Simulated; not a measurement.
# WS2 sheet: relaxing the atoms and single point

The task, for WS2 sheet: 8 runs in a chain (relaxing the atoms and single point).

Program: an electronic-structure code. Level of theory: DFT PBE, scalar-relativistic, plane waves, PAW, and further levels as typed in the inputs. These are calculated values, not measurements.

2 further runs of the same task are left out: 2 for a known fault of the program.

### 1 Starting point

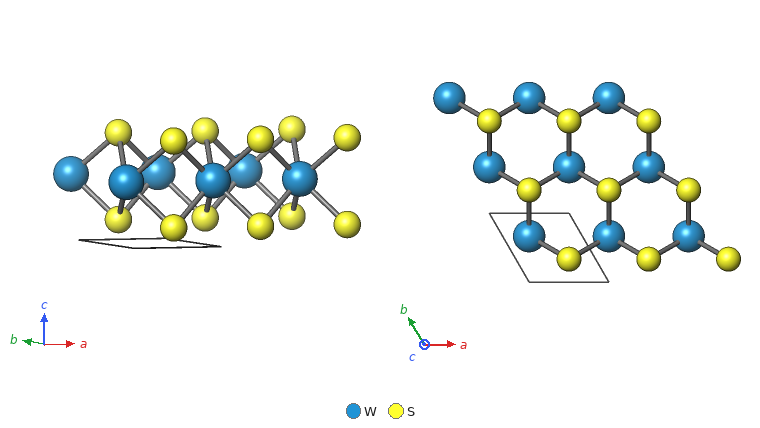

The starting structure, seen from the side (left, normal up) and from above (right) (tungsten blue, sulfur yellow). 3×3×1 cells are drawn.

As a file:

```cif
data_structure
_symmetry_space_group_name_H-M 'P 1'
_symmetry_Int_Tables_number 1
_cell_length_a 3.1530
_cell_length_b 3.1530
_cell_length_c 20.0000
_cell_angle_alpha 90.000
_cell_angle_beta 90.000
_cell_angle_gamma 120.000
_cell_volume 172.19
loop_
_atom_site_label
_atom_site_type_symbol
_atom_site_fract_x
_atom_site_fract_y
_atom_site_fract_z
_atom_site_occupancy
W1 W 0.33333 0.66667 0.50000 1
S1 S 0.66667 0.33333 0.57850 1
S2 S 0.66667 0.33333 0.42150 1
```

### 2 Relaxing the atoms: WS2 sheet, no spin

input.yaml reads:

```yaml
crystal:
  lattice:
    - [3.153, 0.0, 0.0]
    - [-1.5765, 2.7305780981, 0.0]
    - [0.0, 0.0, 20.0]
  atoms:
    - { symbol: W, position: [0.3333333333, 0.6666666667, 0.5] }
    - { symbol: S, position: [0.6666666667, 0.3333333333, 0.5785] }
    - { symbol: S, position: [0.6666666667, 0.3333333333, 0.4215] }
  periodic: [true, true, false]
scf:
  occupations: { method: fixed }
output:
  forces: true
  stress: true
  eigenvalues: true
  write_density: true
  write_potential: true
  elf: true
  volumetric_format: npy
kpoints:
  mp_grid: { grid: [12, 12, 1] }
relax:
  f_tol: 0.003
  max_steps: 60
```

Command:

```bash
> dft run input.yaml --threads 8 --pin off --max-ram 24576MiB --backend cpu --events-out ev --progress --plain --runs-dir out
```

Standard output, cut to the lines that bear on the results:

```text
Warning: crystal.periodic: the lattice vector that does not repeat stood 0.000° off the slab's normal, 20.000 Å along it as the deck builds it. The run solves the slab on a vector along the normal, 30.080 Å long, with every atom where it was (on the deck's vector they left 16.86 Å outside [...]
Warning: output.stress: scf.convergence.dr2_threshold = 9e-9 eV (the default of a walk held to its f_tol) is looser than the 3e-10 eV advised for a printed stress (1e-10 eV for each atom of the cell: 3). What an SCF threshold leaves in a stress goes as its square root, and in the free [...]
Warning: RAYON_NUM_THREADS=8 ignored (pool sized by the plan → 8); use --threads N
[...]
Pseudopotentials: kind: paw
Pseudopotential: W, paw, valence charge 14, recommended cutoff 420 eV (normal), W.paw
Pseudopotential: S, paw, valence charge 6, recommended cutoff 420 eV (normal), S.paw
Functional definition: PBE
[...]
Crystal: 3 atoms, lattice volume = 258.974 Å³
Basis set: ecut = 420 eV, 4985 PW (Γ), exchange–correlation on 48×48×432 points (8 copies of the dense FFT grid, shifted against one another)
Bands: 17, of which v1, the nominal top of the filled ones, is band 13 counted from 1 (12 counted from 0)
Symmetry: 12 space group operations
Space group: P-6m2 (ITA 187), of the structure as read, at distance tolerance 6.4e-5 Å
k-points: 19 of 144 (time reversal used)
[...]
SCF iter   1: F=—  HF=-12191.415673 eV  |F-HF|=—  |Δ(HF+E_count)|=         —  Δρ=2.72e-3  dr2=2.61e-2  ethr=1.77e-3  ⟨swp⟩=8.1  Hψ=2246  notcnv=0  defer=33
[...]
relax step   1: F+E_penalty+E_count = -12191.42183385 eV  Δ(F+E_penalty+E_count) = +0.000e0 eV  max|allowed force component| = 2.696e-1 eV/Å  Δτ_max = 0.0000 Å  (7 SCF iters, dr2 threshold 2.25e-7 eV, accepted)
[...]
relax step   3: F+E_penalty+E_count = -12191.42544251 eV  Δ(F+E_penalty+E_count) = -8.939e-4 eV  max|allowed force component| = 7.030e-4 eV/Å  Δτ_max = 0.0068 Å  (5 SCF iters, dr2 threshold 1.09e-6 eV, accepted)
[...]
relax step   4: F+E_penalty+E_count = -12191.42544254 eV  Δ(F+E_penalty+E_count) = -2.214e-8 eV  max|allowed force component| = 6.831e-4 eV/Å  Δτ_max = 0.0000 Å  (5 SCF iters, accepted)
SCF converged after 5 iterations
Free energy (F): -12191.425443 eV
[...]
E sigma→0 (E₀):  -12191.425443 eV
Fermi energy:    -5.669247 eV
[...]
--- Forces (eV/Å), atoms counted from 1 ---
  atom   1  W      0.00000000     0.00000000     0.00000000
  atom   2  S      0.00000000    -0.00000000     0.00068314
  atom   3  S      0.00000000     0.00000000    -0.00068314
[...]
--- 2D stress c σ (N/m, compression-positive) ---
        1.989879       0.000000       0.000000
       -0.000000       1.989879       0.000000
        0.000000       0.000000       0.000000
  P = ½ c Tr σ = 1.9899 N/m
--- Band table (eV; the first three rows and the last of 19) ---
  k-point 0: bands = ["-79.6025", "-43.8998", "-43.7135", "-43.7135", "-20.5038", "-18.8928", "-12.1085", "-8.4450", "-8.4450", "-7.9057", "-7.2003", "-7.2003", "-5.8525", "-2.7209", "-2.7209", "-2.6105", "-2.6105"]
[...]
--- Relaxed structure (4 steps of the walk, 4 accepted, 0 SCFs on fresh bases) ---
  F+E_penalty+E_count = -12191.42544254 eV   max|allowed force component| = 6.831e-4 eV/Å
  cell:  # Å, volume = 258.9741 Å³
    - [3.1529999999813314, 0.0, 0.0]
    - [-1.5764999999906657, 2.7305780981161676, 0.0]
    - [0.0, 0.0, 30.080000000000002]
  atoms:
    - { symbol: W, position: [0.3333333333333333, 0.6666666666666666, 0.3324468085106383] }
    - { symbol: S, position: [0.6666666666666667, 0.33333333333333337, 0.385087491211182] }
    - { symbol: S, position: [0.6666666666666667, 0.33333333333333337, 0.2798061258100946] }
```

It took 3.6 s on 8 threads of Intel Xeon 6975P-C (Granite Rapids), shared host; peak memory 0.69 GiB.

The steps of the relaxation:

```csv
step,E - E(step 1) (eV/cell),largest force component (eV/Å)
1,0.0000,0.2696
2,-0.0027,0.1319
3,-0.0036,0.0007
4,-0.0036,0.0007
```

Step 1 is the start.

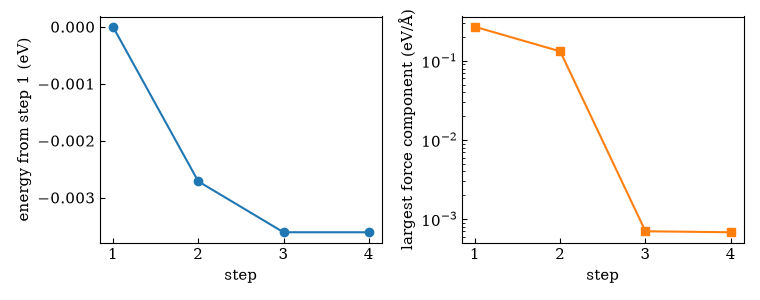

Energy and largest force along the relaxation.

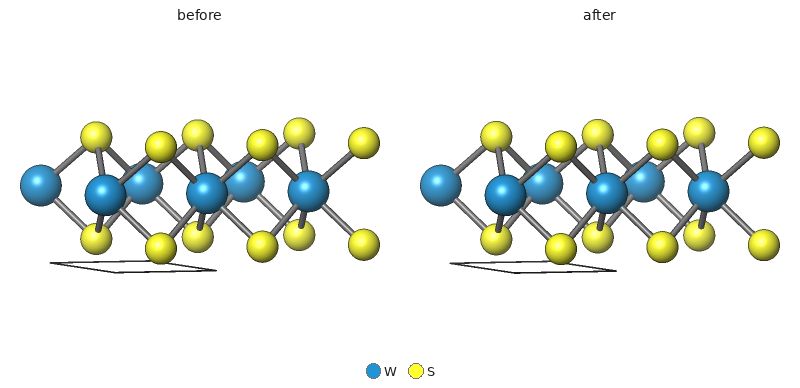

Before and after, at one scale. The change is too small to see at this scale.

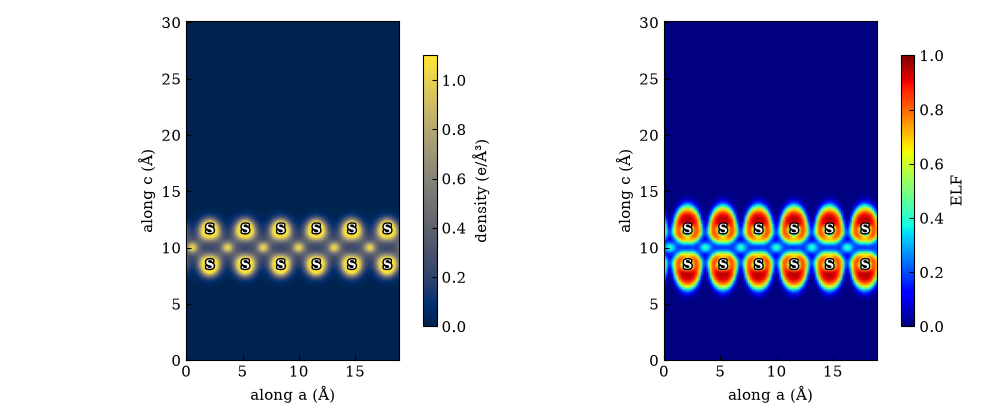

Density (left) and ELF (right) in a lattice plane of the grid's cell (edges 3.15 and 30.08 Å, at 0.333 of the third edge), which holds S. Only atoms in the plane are labelled; the density scale stops at 1.10 e/Å³. Both are smooth fields of the valence electrons: close to the nuclei they are not physical.

The highest ELF values outside the cores: 0.95 beside S, off the lines to its neighbours, 0.9 Å from S; 0.87 on the S–W line, 0.8 Å from S; 0.55 between the atoms, 1.8 Å from W.

### 3 Single point: PBE with spin-orbit coupling

It takes the final geometry of step 2.

input.yaml reads:

```yaml
crystal:
  lattice:
    - [3.153, 0.0, 0.0]
    - [-1.5765, 2.7305780981, 0.0]
    - [0.0, 0.0, 30.08]
  atoms:
    - { symbol: W, position: [0.3333333333, 0.6666666667, 0.3324468085] }
    - { symbol: S, position: [0.6666666667, 0.3333333333, 0.3850874912] }
    - { symbol: S, position: [0.6666666667, 0.3333333333, 0.2798061258] }
  periodic: [true, true, false]
scf:
  occupations: { method: fixed }
output:
  forces: false
  stress: false
  eigenvalues: true
  eigenstates:
    kpoints: [[0, 0, 0], [0.3333333333333, 0.3333333333333, 0], [0.19, 0.19, 0]]
    e_range: [-3, 3]
kpoints:
  mp_grid: { grid: [12, 12, 1] }
magnetization:
  noncollinear: true
  spin_orbit: true
```

Command:

```bash
> dft run input.yaml --threads 8 --pin off --max-ram 24576MiB --backend cpu --events-out ev --progress --plain --runs-dir out
```

Standard output, cut to the lines that bear on the results:

```text
[...]
NSCF: frozen V_eff on 3 k-points
SCF converged after 9 iterations
Magnetization: |M| = 0.0000 μB,  M = (+0.0000, +0.0000, +0.0000) μB
Absolute magnetization: 0.0000 μB (∫|m|)
  site 0: m = (+0.0000, +0.0000, +0.0000) μB, |m| = 0.0000 μB  (R = 1.00 Å)
  site 1: m = (+0.0000, +0.0000, +0.0000) μB, |m| = 0.0000 μB  (R = 1.00 Å)
  site 2: m = (+0.0000, +0.0000, +0.0000) μB, |m| = 0.0000 μB  (R = 1.00 Å)
Free energy (F): -12216.031494 eV
[...]
E sigma→0 (E₀):  -12216.031494 eV
Fermi energy:    -5.452171 eV
[...]
--- Band table (eV; the first three rows and the last of 19) ---
[...]
```

Run time: 5.9 s. Hardware: 8 threads of Intel Xeon 6975P-C (Granite Rapids), shared host; peak memory 1.7 GiB.

### 4 Relaxing the atoms: PBE, no spin

Against the reference cell of the series, the cell is strained.

input.yaml reads:

```yaml
crystal:
  lattice:
    - [3.137235, 0.0, 0.0]
    - [-1.5686175, 2.7169252076, 0.0]
    - [0.0, 0.0, 20.0]
  atoms:
    - { symbol: W, position: [0.3333333333, 0.6666666667, 0.5] }
    - { symbol: S, position: [0.6666666667, 0.3333333333, 0.5785] }
    - { symbol: S, position: [0.6666666667, 0.3333333333, 0.4215] }
  periodic: [true, true, false]
scf:
  occupations: { method: fixed }
output:
  forces: true
  stress: true
  eigenvalues: true
  write_density: true
  write_potential: true
  elf: true
  volumetric_format: npy
kpoints:
  mp_grid: { grid: [12, 12, 1] }
relax:
  f_tol: 0.003
  max_steps: 60
```

Command:

```bash
> dft run input.yaml --threads 8 --pin off --max-ram 24576MiB --backend cpu --events-out ev --progress --plain --runs-dir out
```

Standard output, cut to the lines that bear on the results:

```text
Warning: crystal.periodic: the lattice vector that does not repeat stood 0.000° off the slab's normal, 20.000 Å along it as the deck builds it. The run solves the slab on a vector along the normal, 30.080 Å long, with every atom where it was (on the deck's vector they left 16.86 Å outside [...]
Warning: output.stress: scf.convergence.dr2_threshold = 9e-9 eV (the default of a walk held to its f_tol) is looser than the 3e-10 eV advised for a printed stress (1e-10 eV for each atom of the cell: 3). What an SCF threshold leaves in a stress goes as its square root, and in the free [...]
Warning: RAYON_NUM_THREADS=8 ignored (pool sized by the plan → 8); use --threads N
[...]
[... 4 set-up lines as earlier in the session ...]
[...]
Crystal: 3 atoms, lattice volume = 256.391 Å³
Basis set: ecut = 420 eV, 4973 PW (Γ), exchange–correlation on 48×48×432 points (8 copies of the dense FFT grid, shifted against one another)
[...]
Free energy (F): -12191.412202 eV
[...]
E sigma→0 (E₀):  -12191.412202 eV
Fermi energy:    -5.647535 eV
[...]
--- Forces (eV/Å), atoms counted from 1 ---
  atom   1  W      0.00000000    -0.00000000     0.00000000
  atom   2  S      0.00000000     0.00000000     0.00116543
  atom   3  S      0.00000000     0.00000000    -0.00116543
[...]
--- 2D stress c σ (N/m, compression-positive) ---
        2.962043       0.000000       0.000000
        0.000000       2.962043       0.000000
        0.000000       0.000000       0.000000
  P = ½ c Tr σ = 2.9620 N/m
--- Band table (eV; the first three rows and the last of 19) ---
  k-point 0: bands = ["-79.5650", "-43.8741", "-43.6694", "-43.6694", "-20.5322", "-18.9272", "-12.1455", "-8.3912", "-8.3912", "-7.9474", "-7.1354", "-7.1354", "-5.8995", "-2.6616", "-2.6616", "-2.5695", "-2.5695"]
[...]
--- Relaxed structure (4 steps of the walk, 4 accepted, 0 SCFs on fresh bases) ---
  F+E_penalty+E_count = -12191.41220181 eV   max|allowed force component| = 1.165e-3 eV/Å
  cell:  # Å, volume = 256.3909 Å³
    - [3.13723499997594, 0.0, 0.0]
    - [-1.56861749998797, 2.716925207620837, 0.0]
    - [0.0, 0.0, 30.080000000000002]
  atoms:
    - { symbol: W, position: [0.33333333333333337, 0.6666666666666667, 0.3324468085106383] }
    - { symbol: S, position: [0.6666666666666669, 0.3333333333333334, 0.3852778679382332] }
    - { symbol: S, position: [0.6666666666666669, 0.3333333333333334, 0.27961574908304343] }
```

Run time: 4.8 s. Hardware: 8 threads of Intel Xeon 6975P-C (Granite Rapids), shared host; peak memory 0.69 GiB.

Step by step:

```
step  E - E(step 1) (eV/cell)  largest force component (eV/Å)
   1                   0.0000                          0.3891
   2                  -0.0058                          0.1772
   3                  -0.0074                          0.0012
   4                  -0.0074                          0.0012
```

Step 1 is the start.

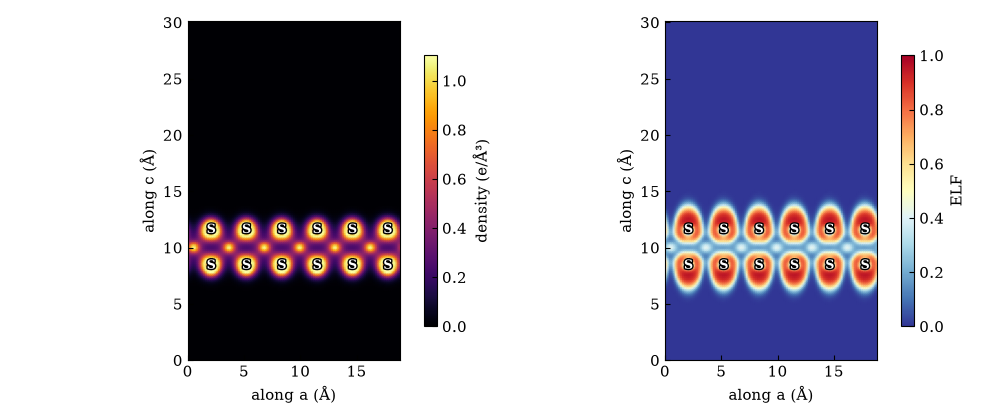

Density (left) and ELF (right) in a lattice plane of the grid's cell (edges 3.14 and 30.08 Å, at 0.333 of the third edge), which holds S. Only atoms in the plane are labelled; the density scale stops at 1.10 e/Å³. Both are smooth fields of the valence electrons: close to the nuclei they are not physical.

The highest ELF values outside the cores: 0.95 beside S, off the lines to its neighbours, 0.8 Å from S; 0.87 on the S–W line, 0.8 Å from S; 0.55 between the atoms, 1.8 Å from W.

### 5 Single point: PBE with spin-orbit coupling

It takes the final geometry of step 4.

input.yaml reads:

```yaml
crystal:
  lattice:
    - [3.137235, 0.0, 0.0]
    - [-1.5686175, 2.7169252076, 0.0]
    - [0.0, 0.0, 30.08]
  atoms:
    - { symbol: W, position: [0.3333333333, 0.6666666667, 0.3324468085] }
    - { symbol: S, position: [0.6666666667, 0.3333333333, 0.3852778679] }
    - { symbol: S, position: [0.6666666667, 0.3333333333, 0.2796157491] }
  periodic: [true, true, false]
scf:
  occupations: { method: fixed }
output:
  forces: false
  stress: false
  eigenvalues: true
  eigenstates:
    kpoints: [[0, 0, 0], [0.3333333333333, 0.3333333333333, 0], [0.19, 0.19, 0]]
    e_range: [-3, 3]
kpoints:
  mp_grid: { grid: [12, 12, 1] }
magnetization:
  noncollinear: true
  spin_orbit: true
```

Command:

```bash
> dft run input.yaml --threads 8 --pin off --max-ram 24576MiB --backend cpu --events-out ev --progress --plain --runs-dir out
```

Standard output, cut to the lines that bear on the results:

```text
Warning: RAYON_NUM_THREADS=8 ignored (pool sized by the plan → 8); use --threads N
[...]
Pseudopotentials: kind: paw_fr
Pseudopotential: W, paw_fr, valence charge 14, recommended cutoff 420 eV (normal), W.paw#standard-fr
Pseudopotential: S, paw_fr, valence charge 6, recommended cutoff 420 eV (normal), S.paw#standard-fr
[... 1 set-up line as earlier in the session ...]
[...]
non-collinear run that drives no moment, with spin-orbit: no starting moment large enough to seed its density (crystal.atoms[].spin), no starting occupations that ask for one, no magnetisation constraint and no magnetic field, so the semilocal B_xc is pinned to zero
Crystal: 3 atoms, lattice volume = 256.391 Å³
Basis set: ecut = 420 eV, 4973 PW (Γ)
Bands: 34, of which v1, the nominal top of the filled ones, is band 26 counted from 1 (25 counted from 0)
Symmetry: 12 space group operations + 12 with time reversal
[...]
SCF iter   1: F=—  HF=-12216.417958 eV  |F-HF|=—  |Δ(HF+E_count)|=         —  Δρ=2.10e-2  dr2=1.29e0  dr2_m=0.00e0 (ungated)  ethr=3.10e-3  |M|=0.00e0 ∫|m|=0.00e0 μB  |m|>n=0.0e0 m-floor=0.0e0 τ_xc=0.0e0  β_m=0.30  ⟨swp⟩=7.7  Hψ=4175  notcnv=0  defer=65
[...]
SCF iter   9: F=-12216.018512 eV  HF=-12216.018512 eV  |F-HF|=2.88e-9  |Δ(HF+E_count)|=   2.71e-7  Δρ=3.23e-6  dr2=1.49e-8  dr2_m=0.00e0 (ungated)  ethr=3.85e-10  |M|=0.00e0 ∫|m|=0.00e0 μB  |m|>n=0.0e0 m-floor=0.0e0 τ_xc=0.0e0  ⟨swp⟩=19.6  Hψ=5863  notcnv=0
[...]
NSCF: frozen V_eff on 3 k-points
SCF converged after 9 iterations
Magnetization: |M| = 0.0000 μB,  M = (+0.0000, +0.0000, +0.0000) μB
Absolute magnetization: 0.0000 μB (∫|m|)
  site 0: m = (+0.0000, +0.0000, +0.0000) μB, |m| = 0.0000 μB  (R = 0.99 Å)
  site 1: m = (+0.0000, +0.0000, +0.0000) μB, |m| = 0.0000 μB  (R = 0.99 Å)
  site 2: m = (+0.0000, +0.0000, +0.0000) μB, |m| = 0.0000 μB  (R = 0.99 Å)
Free energy (F): -12216.018512 eV
[...]
E sigma→0 (E₀):  -12216.018512 eV
Fermi energy:    -5.434525 eV
[...]
--- Band table (eV; the first three rows and the last of 19) ---
[...]
```

Run time: 7.1 s. Hardware: 8 threads of Intel Xeon 6975P-C (Granite Rapids), shared host; peak memory 1.7 GiB.

### 6 Relaxing the atoms: PBE, no spin

Against the reference cell of the series, the cell is strained.

input.yaml reads:

```yaml
crystal:
  lattice:
    - [3.168765, 0.0, 0.0]
    - [-1.5843825, 2.7442309886, 0.0]
    - [0.0, 0.0, 20.0]
  atoms:
    - { symbol: W, position: [0.3333333333, 0.6666666667, 0.5] }
    - { symbol: S, position: [0.6666666667, 0.3333333333, 0.5785] }
    - { symbol: S, position: [0.6666666667, 0.3333333333, 0.4215] }
  periodic: [true, true, false]
scf:
  occupations: { method: fixed }
output:
  forces: true
  stress: true
  eigenvalues: true
kpoints:
  mp_grid: { grid: [12, 12, 1] }
relax:
  f_tol: 0.003
  max_steps: 60
```

Command:

```bash
> dft run input.yaml --threads 8 --pin off --max-ram 24576MiB --backend cpu --events-out ev --progress --plain --runs-dir out
```

Standard output, cut to the lines that bear on the results:

```text
Warning: crystal.periodic: the lattice vector that does not repeat stood 0.000° off the slab's normal, 20.000 Å along it as the deck builds it. The run solves the slab on a vector along the normal, 30.080 Å long, with every atom where it was (on the deck's vector they left 16.86 Å outside [...]
Warning: output.stress: scf.convergence.dr2_threshold = 9e-9 eV (the default of a walk held to its f_tol) is looser than the 3e-10 eV advised for a printed stress (1e-10 eV for each atom of the cell: 3). What an SCF threshold leaves in a stress goes as its square root, and in the free [...]
Warning: RAYON_NUM_THREADS=8 ignored (pool sized by the plan → 8); use --threads N
[...]
[... 4 set-up lines as earlier in the session ...]
[...]
Crystal: 3 atoms, lattice volume = 261.570 Å³
Basis set: ecut = 420 eV, 5105 PW (Γ), exchange–correlation on 48×48×432 points (8 copies of the dense FFT grid, shifted against one another)
[...]
E sigma→0 (E₀):  -12191.433618 eV
Fermi energy:    -5.691847 eV
[...]
--- Forces (eV/Å), atoms counted from 1 ---
  atom   1  W      0.00000000     0.00000000     0.00000000
  atom   2  S     -0.00000000    -0.00000000     0.00021692
  atom   3  S     -0.00000000    -0.00000000    -0.00021692
[...]
--- 2D stress c σ (N/m, compression-positive) ---
        1.055930       0.000000       0.000000
       -0.000000       1.055930       0.000000
        0.000000       0.000000       0.000000
  P = ½ c Tr σ = 1.0559 N/m
--- Band table (eV; the first three rows and the last of 19) ---
  k-point 0: bands = ["-79.6398", "-43.9254", "-43.7569", "-43.7569", "-20.4762", "-18.8595", "-12.0718", "-8.4977", "-8.4977", "-7.8644", "-7.2630", "-7.2630", "-5.8075", "-2.7788", "-2.7788", "-2.6506", "-2.6506"]
[...]
--- Relaxed structure (4 steps of the walk, 4 accepted, 0 SCFs on fresh bases) ---
  F+E_penalty+E_count = -12191.43361808 eV   max|allowed force component| = 2.169e-4 eV/Å
  cell:  # Å, volume = 261.5704 Å³
    - [3.1687649999867227, 0.0, 0.0]
    - [-1.5843824999933613, 2.7442309886114984, 0.0]
    - [0.0, 0.0, 30.080000000000002]
  atoms:
    - { symbol: W, position: [0.3333333333333333, 0.6666666666666666, 0.33244680851063824] }
    - { symbol: S, position: [0.6666666666666667, 0.33333333333333315, 0.3848994915803589] }
    - { symbol: S, position: [0.6666666666666667, 0.33333333333333315, 0.2799941254409176] }
```

Run time: 3.7 s. Hardware: 8 threads of Intel Xeon 6975P-C (Granite Rapids), shared host; peak memory 0.71 GiB.

Relaxation path:

| step | energy from step 1 (eV/cell) | largest force component (eV/Å) |
| --- | --- | --- |
| 1 | 0.0000 | 0.1541 |
| 2 | -0.0009 | 0.0809 |
| 3 | -0.0012 | 0.0002 |
| 4 | -0.0012 | 0.0002 |

Step 1 is the start.

[end of part 1 of 2]
